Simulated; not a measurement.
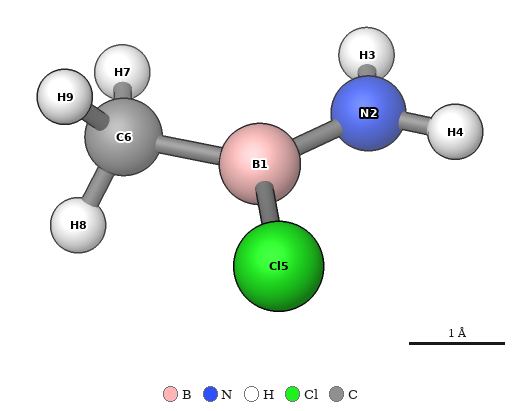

The input geometry (ball-and-stick view, seen at a tilt; atoms are numbered from 1 in the order of the input).

## Molecular dynamics of CH5BClN (part 1 of 6)

The run: molecular dynamics of CH5BClN. Method and program: RKS BHLYP/def2-SVP.

It belongs to a series of runs on one base structure; here: dynamics from the start. Figures and captions count atoms from 1; the log counts them from 0 in places.

Output
```
Engine: dft, aarch64-unknown-linux-gnu
Functional definition: BHLYP
  parameter a = 0.5
  exchange = (1 - a)*b88_x + a*exact_x
  correlation = lyp_c
933 factors; integrals over basis functions are off by at most 4.4e-4 eV
mean field evaluation 1: about -15796.8941 eV, gradient 5.0e1 eV
mean field evaluation 2: about -15797.8651 eV, gradient 4.5e1 eV
mean field evaluation 4: about -15802.1388 eV, gradient 1.4e0 eV
mean field evaluation 8: about -15802.2231 eV, gradient 5.3e-2 eV
mean field -15802.22310747 eV, -580.7209880681 hartree, gradient 5.7e-5 eV, S^2 0.000000; 0 other end points of the search recorded, 0 dependent functions left out
the calculation of the forces begins
reference -15802.22325387 eV, -580.7209934479 hartree; 20, 20 occupied and 65, 65 virtual orbitals, 933 factors
md step     0: t =     0.00 fs  T =  1000.0 K  F+E_penalty+E_count = -15802.22310747 eV  E_kin = 0.904820 eV  conserved = -15801.31828748 eV  (25 SCF iters)
these checks for a lower state are left out or cut short: starts, cluster_reference, orbital_swaps, neighbouring_geometries, increment
933 factors; integrals over basis functions are off by at most 4.4e-4 eV
mean field evaluation 16: about -15802.1350 eV, gradient 9.5e-1 eV
mean field -15802.21718729 eV, -580.7207705056 hartree, gradient 2.1e-5 eV, S^2 0.000000; 0 other end points of the search recorded, 0 dependent functions left out
the calculation of the forces begins
reference -15802.21733341 eV, -580.7207758751 hartree; 20, 20 occupied and 65, 65 virtual orbitals, 933 factors
md step     1: t =     0.50 fs  T =   993.4 K  F+E_penalty+E_count = -15802.21718729 eV  E_kin = 0.898878 eV  conserved = -15801.31830952 eV  (24 SCF iters)
[... from here on the SCF iterations and repeated set-up lines of each step are left out, up to the last step ...]
md step     2: t =     1.00 fs  T =   973.7 K  F+E_penalty+E_count = -15802.19926785 eV  E_kin = 0.880996 eV  conserved = -15801.31827163 eV  (25 SCF iters)
md step     3: t =     1.50 fs  T =   941.6 K  F+E_penalty+E_count = -15802.17015628 eV  E_kin = 0.851988 eV  conserved = -15801.31816816 eV  (24 SCF iters)
md step     4: t =     2.00 fs  T =   899.3 K  F+E_penalty+E_count = -15802.13168501 eV  E_kin = 0.813683 eV  conserved = -15801.31800153 eV  (24 SCF iters)
md step     5: t =     2.50 fs  T =   849.8 K  F+E_penalty+E_count = -15802.08665668 eV  E_kin = 0.768872 eV  conserved = -15801.31778463 eV  (24 SCF iters)
md step     6: t =     3.00 fs  T =   796.9 K  F+E_penalty+E_count = -15802.03862783 eV  E_kin = 0.721087 eV  conserved = -15801.31754130 eV  (25 SCF iters)
md step     7: t =     3.50 fs  T =   745.1 K  F+E_penalty+E_count = -15801.99152745 eV  E_kin = 0.674223 eV  conserved = -15801.31730411 eV  (25 SCF iters)
md step     8: t =     4.00 fs  T =   698.5 K  F+E_penalty+E_count = -15801.94914836 eV  E_kin = 0.632040 eV  conserved = -15801.31710857 eV  (25 SCF iters)
md step     9: t =     4.50 fs  T =   660.5 K  F+E_penalty+E_count = -15801.91459807 eV  E_kin = 0.597612 eV  conserved = -15801.31698573 eV  (25 SCF iters)
md step    10: t =     5.00 fs  T =   633.1 K  F+E_penalty+E_count = -15801.88982385 eV  E_kin = 0.572870 eV  conserved = -15801.31695427 eV  (24 SCF iters)
md step    11: t =     5.50 fs  T =   617.0 K  F+E_penalty+E_count = -15801.87532748 eV  E_kin = 0.558312 eV  conserved = -15801.31701573 eV  (24 SCF iters)
md step    12: t =     6.00 fs  T =   611.2 K  F+E_penalty+E_count = -15801.87014173 eV  E_kin = 0.552987 eV  conserved = -15801.31715427 eV  (24 SCF iters)
md step    13: t =     6.50 fs  T =   613.1 K  F+E_penalty+E_count = -15801.87207297 eV  E_kin = 0.554732 eV  conserved = -15801.31734092 eV  (24 SCF iters)
md step    14: t =     7.00 fs  T =   619.6 K  F+E_penalty+E_count = -15801.87814451 eV  E_kin = 0.560603 eV  conserved = -15801.31754122 eV  (24 SCF iters)
md step    15: t =     7.50 fs  T =   627.1 K  F+E_penalty+E_count = -15801.88512869 eV  E_kin = 0.567406 eV  conserved = -15801.31772291 eV  (23 SCF iters)
md step    16: t =     8.00 fs  T =   632.4 K  F+E_penalty+E_count = -15801.89005010 eV  E_kin = 0.572188 eV  conserved = -15801.31786178 eV  (24 SCF iters)
md step    17: t =     8.50 fs  T =   632.9 K  F+E_penalty+E_count = -15801.89056968 eV  E_kin = 0.572625 eV  conserved = -15801.31794473 eV  (23 SCF iters)
md step    18: t =     9.00 fs  T =   626.9 K  F+E_penalty+E_count = -15801.88520367 eV  E_kin = 0.567235 eV  conserved = -15801.31796913 eV  (24 SCF iters)
md step    19: t =     9.50 fs  T =   613.9 K  F+E_penalty+E_count = -15801.87337887 eV  E_kin = 0.555438 eV  conserved = -15801.31794119 eV  (25 SCF iters)
md step    20: t =    10.00 fs  T =   594.0 K  F+E_penalty+E_count = -15801.85535292 eV  E_kin = 0.537481 eV  conserved = -15801.31787220 eV  (26 SCF iters)
md step    21: t =    10.50 fs  T =   568.4 K  F+E_penalty+E_count = -15801.83204757 eV  E_kin = 0.514272 eV  conserved = -15801.31777598 eV  (24 SCF iters)
md step    22: t =    11.00 fs  T =   538.4 K  F+E_penalty+E_count = -15801.80483930 eV  E_kin = 0.487173 eV  conserved = -15801.31766637 eV  (25 SCF iters)
md step    23: t =    11.50 fs  T =   505.9 K  F+E_penalty+E_count = -15801.77534573 eV  E_kin = 0.457790 eV  conserved = -15801.31755545 eV  (24 SCF iters)
md step    24: t =    12.00 fs  T =   472.8 K  F+E_penalty+E_count = -15801.74523473 eV  E_kin = 0.427782 eV  conserved = -15801.31745282 eV  (23 SCF iters)
md step    25: t =    12.50 fs  T =   440.6 K  F+E_penalty+E_count = -15801.71607083 eV  E_kin = 0.398706 eV  conserved = -15801.31736497 eV  (24 SCF iters)
md step    26: t =    13.00 fs  T =   411.0 K  F+E_penalty+E_count = -15801.68920615 eV  E_kin = 0.371910 eV  conserved = -15801.31729584 eV  (24 SCF iters)
md step    27: t =    13.50 fs  T =   385.1 K  F+E_penalty+E_count = -15801.66571339 eV  E_kin = 0.348466 eV  conserved = -15801.31724693 eV  (23 SCF iters)
md step    28: t =    14.00 fs  T =   363.8 K  F+E_penalty+E_count = -15801.64635663 eV  E_kin = 0.329139 eV  conserved = -15801.31721762 eV  (24 SCF iters)
md step    29: t =    14.50 fs  T =   347.5 K  F+E_penalty+E_count = -15801.63159280 eV  E_kin = 0.314386 eV  conserved = -15801.31720633 eV  (25 SCF iters)
md step    30: t =    15.00 fs  T =   336.4 K  F+E_penalty+E_count = -15801.62159378 eV  E_kin = 0.304383 eV  conserved = -15801.31721061 eV  (25 SCF iters)
md step    31: t =    15.50 fs  T =   330.5 K  F+E_penalty+E_count = -15801.61628210 eV  E_kin = 0.299054 eV  conserved = -15801.31722765 eV  (25 SCF iters)
md step    32: t =    16.00 fs  T =   329.5 K  F+E_penalty+E_count = -15801.61537339 eV  E_kin = 0.298119 eV  conserved = -15801.31725471 eV  (25 SCF iters)
md step    33: t =    16.50 fs  T =   332.8 K  F+E_penalty+E_count = -15801.61841960 eV  E_kin = 0.301130 eV  conserved = -15801.31728924 eV  (25 SCF iters)
md step    34: t =    17.00 fs  T =   339.9 K  F+E_penalty+E_count = -15801.62485014 eV  E_kin = 0.307521 eV  conserved = -15801.31732903 eV  (24 SCF iters)
md step    35: t =    17.50 fs  T =   349.9 K  F+E_penalty+E_count = -15801.63400919 eV  E_kin = 0.316637 eV  conserved = -15801.31737213 eV  (25 SCF iters)
md step    36: t =    18.00 fs  T =   362.3 K  F+E_penalty+E_count = -15801.64518906 eV  E_kin = 0.327773 eV  conserved = -15801.31741656 eV  (25 SCF iters)
md step    37: t =    18.50 fs  T =   376.0 K  F+E_penalty+E_count = -15801.65766199 eV  E_kin = 0.340201 eV  conserved = -15801.31746111 eV  (25 SCF iters)
md step    38: t =    19.00 fs  T =   390.4 K  F+E_penalty+E_count = -15801.67070890 eV  E_kin = 0.353205 eV  conserved = -15801.31750366 eV  (25 SCF iters)
md step    39: t =    19.50 fs  T =   404.6 K  F+E_penalty+E_count = -15801.68365214 eV  E_kin = 0.366110 eV  conserved = -15801.31754228 eV  (25 SCF iters)
md step    40: t =    20.00 fs  T =   418.1 K  F+E_penalty+E_count = -15801.69588907 eV  E_kin = 0.378314 eV  conserved = -15801.31757459 eV  (25 SCF iters)
md step    41: t =    20.50 fs  T =   430.3 K  F+E_penalty+E_count = -15801.70692958 eV  E_kin = 0.389331 eV  conserved = -15801.31759818 eV  (25 SCF iters)
md step    42: t =    21.00 fs  T =   440.8 K  F+E_penalty+E_count = -15801.71643490 eV  E_kin = 0.398824 eV  conserved = -15801.31761055 eV  (26 SCF iters)
md step    43: t =    21.50 fs  T =   449.4 K  F+E_penalty+E_count = -15801.72425515 eV  E_kin = 0.406646 eV  conserved = -15801.31760960 eV  (25 SCF iters)
md step    44: t =    22.00 fs  T =   456.3 K  F+E_penalty+E_count = -15801.73045984 eV  E_kin = 0.412866 eV  conserved = -15801.31759402 eV  (25 SCF iters)
md step    45: t =    22.50 fs  T =   461.7 K  F+E_penalty+E_count = -15801.73535413 eV  E_kin = 0.417790 eV  conserved = -15801.31756390 eV  (25 SCF iters)
md step    46: t =    23.00 fs  T =   466.3 K  F+E_penalty+E_count = -15801.73947300 eV  E_kin = 0.421952 eV  conserved = -15801.31752122 eV  (25 SCF iters)
md step    47: t =    23.50 fs  T =   470.9 K  F+E_penalty+E_count = -15801.74354581 eV  E_kin = 0.426076 eV  conserved = -15801.31746998 eV  (25 SCF iters)
md step    48: t =    24.00 fs  T =   476.4 K  F+E_penalty+E_count = -15801.74842772 eV  E_kin = 0.431011 eV  conserved = -15801.31741649 eV  (24 SCF iters)
md step    49: t =    24.50 fs  T =   483.7 K  F+E_penalty+E_count = -15801.75499865 eV  E_kin = 0.437630 eV  conserved = -15801.31736864 eV  (25 SCF iters)
md step    50: t =    25.00 fs  T =   493.7 K  F+E_penalty+E_count = -15801.76403847 eV  E_kin = 0.446703 eV  conserved = -15801.31733498 eV  (25 SCF iters)
md step    51: t =    25.50 fs  T =   507.0 K  F+E_penalty+E_count = -15801.77609409 eV  E_kin = 0.458771 eV  conserved = -15801.31732318 eV  (25 SCF iters)
md step    52: t =    26.00 fs  T =   523.9 K  F+E_penalty+E_count = -15801.79136012 eV  E_kin = 0.474021 eV  conserved = -15801.31733891 eV  (25 SCF iters)
md step    53: t =    26.50 fs  T =   544.0 K  F+E_penalty+E_count = -15801.80959429 eV  E_kin = 0.492210 eV  conserved = -15801.31738422 eV  (25 SCF iters)
md step    54: t =    27.00 fs  T =   566.6 K  F+E_penalty+E_count = -15801.83008784 eV  E_kin = 0.512631 eV  conserved = -15801.31745699 eV  (25 SCF iters)
md step    55: t =    27.50 fs  T =   590.3 K  F+E_penalty+E_count = -15801.85170028 eV  E_kin = 0.534149 eV  conserved = -15801.31755119 eV  (25 SCF iters)
md step    56: t =    28.00 fs  T =   613.7 K  F+E_penalty+E_count = -15801.87295676 eV  E_kin = 0.555299 eV  conserved = -15801.31765742 eV  (25 SCF iters)
md step    57: t =    28.50 fs  T =   634.9 K  F+E_penalty+E_count = -15801.89219638 eV  E_kin = 0.574432 eV  conserved = -15801.31776446 eV  (25 SCF iters)
md step    58: t =    29.00 fs  T =   651.9 K  F+E_penalty+E_count = -15801.90774926 eV  E_kin = 0.589889 eV  conserved = -15801.31786071 eV  (24 SCF iters)
md step    59: t =    29.50 fs  T =   663.3 K  F+E_penalty+E_count = -15801.91811871 eV  E_kin = 0.600183 eV  conserved = -15801.31793580 eV  (25 SCF iters)
md step    60: t =    30.00 fs  T =   667.7 K  F+E_penalty+E_count = -15801.92214437 eV  E_kin = 0.604163 eV  conserved = -15801.31798172 eV  (25 SCF iters)
md step    61: t =    30.50 fs  T =   664.4 K  F+E_penalty+E_count = -15801.91912854 eV  E_kin = 0.601135 eV  conserved = -15801.31799394 eV  (25 SCF iters)
md step    62: t =    31.00 fs  T =   653.1 K  F+E_penalty+E_count = -15801.90891181 eV  E_kin = 0.590941 eV  conserved = -15801.31797055 eV  (25 SCF iters)
md step    63: t =    31.50 fs  T =   634.4 K  F+E_penalty+E_count = -15801.89189733 eV  E_kin = 0.573984 eV  conserved = -15801.31791362 eV  (26 SCF iters)
md step    64: t =    32.00 fs  T =   609.2 K  F+E_penalty+E_count = -15801.86902013 eV  E_kin = 0.551192 eV  conserved = -15801.31782796 eV  (24 SCF iters)
md step    65: t =    32.50 fs  T =   579.1 K  F+E_penalty+E_count = -15801.84167050 eV  E_kin = 0.523950 eV  conserved = -15801.31772074 eV  (24 SCF iters)
md step    66: t =    33.00 fs  T =   545.9 K  F+E_penalty+E_count = -15801.81157927 eV  E_kin = 0.493978 eV  conserved = -15801.31760104 eV  (25 SCF iters)
md step    67: t =    33.50 fs  T =   511.9 K  F+E_penalty+E_count = -15801.78067427 eV  E_kin = 0.463196 eV  conserved = -15801.31747847 eV  (25 SCF iters)
md step    68: t =    34.00 fs  T =   479.2 K  F+E_penalty+E_count = -15801.75092193 eV  E_kin = 0.433558 eV  conserved = -15801.31736351 eV  (24 SCF iters)
md step    69: t =    34.50 fs  T =   449.7 K  F+E_penalty+E_count = -15801.72416132 eV  E_kin = 0.406895 eV  conserved = -15801.31726611 eV  (24 SCF iters)
md step    70: t =    35.00 fs  T =   425.2 K  F+E_penalty+E_count = -15801.70194539 eV  E_kin = 0.384750 eV  conserved = -15801.31719529 eV  (24 SCF iters)
md step    71: t =    35.50 fs  T =   407.0 K  F+E_penalty+E_count = -15801.68539968 eV  E_kin = 0.368242 eV  conserved = -15801.31715785 eV  (24 SCF iters)
md step    72: t =    36.00 fs  T =   395.6 K  F+E_penalty+E_count = -15801.67511357 eV  E_kin = 0.357956 eV  conserved = -15801.31715805 eV  (23 SCF iters)
md step    73: t =    36.50 fs  T =   391.1 K  F+E_penalty+E_count = -15801.67107565 eV  E_kin = 0.353879 eV  conserved = -15801.31719655 eV  (23 SCF iters)
md step    74: t =    37.00 fs  T =   392.8 K  F+E_penalty+E_count = -15801.67266525 eV  E_kin = 0.355395 eV  conserved = -15801.31726999 eV  (23 SCF iters)
md step    75: t =    37.50 fs  T =   399.3 K  F+E_penalty+E_count = -15801.67870684 eV  E_kin = 0.361336 eV  conserved = -15801.31737129 eV  (24 SCF iters)
md step    76: t =    38.00 fs  T =   409.0 K  F+E_penalty+E_count = -15801.68758557 eV  E_kin = 0.370096 eV  conserved = -15801.31748975 eV  (24 SCF iters)
md step    77: t =    38.50 fs  T =   419.8 K  F+E_penalty+E_count = -15801.69741682 eV  E_kin = 0.379804 eV  conserved = -15801.31761237 eV  (24 SCF iters)
md step    78: t =    39.00 fs  T =   429.4 K  F+E_penalty+E_count = -15801.70625237 eV  E_kin = 0.388527 eV  conserved = -15801.31772517 eV  (24 SCF iters)
md step    79: t =    39.50 fs  T =   436.0 K  F+E_penalty+E_count = -15801.71230144 eV  E_kin = 0.394487 eV  conserved = -15801.31781479 eV  (24 SCF iters)
md step    80: t =    40.00 fs  T =   438.0 K  F+E_penalty+E_count = -15801.71414176 eV  E_kin = 0.396272 eV  conserved = -15801.31787016 eV  (25 SCF iters)
md step    81: t =    40.50 fs  T =   434.4 K  F+E_penalty+E_count = -15801.71089499 eV  E_kin = 0.393012 eV  conserved = -15801.31788344 eV  (24 SCF iters)
md step    82: t =    41.00 fs  T =   424.9 K  F+E_penalty+E_count = -15801.70234555 eV  E_kin = 0.384493 eV  conserved = -15801.31785214 eV  (25 SCF iters)
md step    83: t =    41.50 fs  T =   410.3 K  F+E_penalty+E_count = -15801.68898186 eV  E_kin = 0.371203 eV  conserved = -15801.31777889 eV  (25 SCF iters)
md step    84: t =    42.00 fs  T =   391.5 K  F+E_penalty+E_count = -15801.67195165 eV  E_kin = 0.354280 eV  conserved = -15801.31767200 eV  (25 SCF iters)
md step    85: t =    42.50 fs  T =   370.7 K  F+E_penalty+E_count = -15801.65292890 eV  E_kin = 0.335384 eV  conserved = -15801.31754474 eV  (26 SCF iters)
md step    86: t =    43.00 fs  T =   349.8 K  F+E_penalty+E_count = -15801.63390430 eV  E_kin = 0.316490 eV  conserved = -15801.31741414 eV  (25 SCF iters)
md step    87: t =    43.50 fs  T =   331.1 K  F+E_penalty+E_count = -15801.61692338 eV  E_kin = 0.299626 eV  conserved = -15801.31729754 eV  (25 SCF iters)
md step    88: t =    44.00 fs  T =   316.8 K  F+E_penalty+E_count = -15801.60381298 eV  E_kin = 0.286602 eV  conserved = -15801.31721059 eV  (25 SCF iters)
md step    89: t =    44.50 fs  T =   308.1 K  F+E_penalty+E_count = -15801.59593744 eV  E_kin = 0.278773 eV  conserved = -15801.31716422 eV  (25 SCF iters)
md step    90: t =    45.00 fs  T =   306.0 K  F+E_penalty+E_count = -15801.59402718 eV  E_kin = 0.276864 eV  conserved = -15801.31716285 eV  (25 SCF iters)
md step    91: t =    45.50 fs  T =   310.5 K  F+E_penalty+E_count = -15801.59810778 eV  E_kin = 0.280904 eV  conserved = -15801.31720385 eV  (25 SCF iters)
md step    92: t =    46.00 fs  T =   320.8 K  F+E_penalty+E_count = -15801.60753737 eV  E_kin = 0.290259 eV  conserved = -15801.31727854 eV  (25 SCF iters)
md step    93: t =    46.50 fs  T =   335.7 K  F+E_penalty+E_count = -15801.62113826 eV  E_kin = 0.303764 eV  conserved = -15801.31737422 eV  (25 SCF iters)
md step    94: t =    47.00 fs  T =   353.6 K  F+E_penalty+E_count = -15801.63739127 eV  E_kin = 0.319914 eV  conserved = -15801.31747685 eV  (25 SCF iters)
md step    95: t =    47.50 fs  T =   372.5 K  F+E_penalty+E_count = -15801.65465350 eV  E_kin = 0.337080 eV  conserved = -15801.31757346 eV  (25 SCF iters)
md step    96: t =    48.00 fs  T =   390.9 K  F+E_penalty+E_count = -15801.67136224 eV  E_kin = 0.353708 eV  conserved = -15801.31765377 eV  (25 SCF iters)
md step    97: t =    48.50 fs  T =   407.2 K  F+E_penalty+E_count = -15801.68619820 eV  E_kin = 0.368487 eV  conserved = -15801.31771134 eV  (25 SCF iters)
md step    98: t =    49.00 fs  T =   420.5 K  F+E_penalty+E_count = -15801.69819322 eV  E_kin = 0.380450 eV  conserved = -15801.31774326 eV  (25 SCF iters)
md step    99: t =    49.50 fs  T =   430.0 K  F+E_penalty+E_count = -15801.70678153 eV  E_kin = 0.389032 eV  conserved = -15801.31774976 eV  (25 SCF iters)
md step   100: t =    50.00 fs  T =   435.5 K  F+E_penalty+E_count = -15801.71180107 eV  E_kin = 0.394067 eV  conserved = -15801.31773364 eV  (25 SCF iters)
md step   101: t =    50.50 fs  T =   437.4 K  F+E_penalty+E_count = -15801.71345608 eV  E_kin = 0.395757 eV  conserved = -15801.31769904 eV  (24 SCF iters)
md step   102: t =    51.00 fs  T =   436.1 K  F+E_penalty+E_count = -15801.71225462 eV  E_kin = 0.394604 eV  conserved = -15801.31765096 eV  (25 SCF iters)
md step   103: t =    51.50 fs  T =   432.5 K  F+E_penalty+E_count = -15801.70893176 eV  E_kin = 0.391337 eV  conserved = -15801.31759458 eV  (25 SCF iters)
md step   104: t =    52.00 fs  T =   427.5 K  F+E_penalty+E_count = -15801.70436824 eV  E_kin = 0.386833 eV  conserved = -15801.31753475 eV  (25 SCF iters)
md step   105: t =    52.50 fs  T =   422.2 K  F+E_penalty+E_count = -15801.69951209 eV  E_kin = 0.382036 eV  conserved = -15801.31747622 eV  (25 SCF iters)
md step   106: t =    53.00 fs  T =   417.6 K  F+E_penalty+E_count = -15801.69530564 eV  E_kin = 0.377884 eV  conserved = -15801.31742209 eV  (26 SCF iters)
md step   107: t =    53.50 fs  T =   414.7 K  F+E_penalty+E_count = -15801.69262603 eV  E_kin = 0.375250 eV  conserved = -15801.31737566 eV  (24 SCF iters)
md step   108: t =    54.00 fs  T =   414.3 K  F+E_penalty+E_count = -15801.69223386 eV  E_kin = 0.374895 eV  conserved = -15801.31733909 eV  (25 SCF iters)
md step   109: t =    54.50 fs  T =   417.1 K  F+E_penalty+E_count = -15801.69473446 eV  E_kin = 0.377420 eV  conserved = -15801.31731411 eV  (24 SCF iters)
md step   110: t =    55.00 fs  T =   423.6 K  F+E_penalty+E_count = -15801.70054763 eV  E_kin = 0.383246 eV  conserved = -15801.31730200 eV  (25 SCF iters)
```

Run time: the BHLYP/def2-SVP dynamics run behind this (9 atoms in its input) took 14 min (wall time) on 2 threads of Arm Neoverse V1, with a peak memory of 0.16 GiB. Launch command: `dft run input.yaml --threads 2 --pin off --max-ram 3072MiB --backend cpu --events-out ev --progress --plain --runs-dir out`. The host was shared, so the time is rough. The program was a development build.
